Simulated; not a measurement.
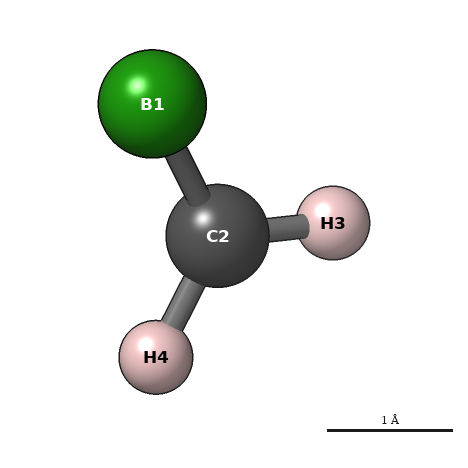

The species has charge −1 and is a spin singlet. The geometry was computed by an optimisation with PBE0-D4/def2-TZVPD. No frequency run is at hand to confirm it as a minimum.

Q: Describe the coordination of atom 2.

A: C2 has 3 neighbours (B1 at 1.43, H3 at 1.09, H4 at 1.09 Å); the arrangement is trigonal planar.

A run of the PBE0-D4/def2-TZVPD calculation behind this (4 atoms in its input) took 5.5 s of wall time on 2 threads of Intel Xeon Platinum 8375C. The host was shared, so the time is rough. The program was a development build.
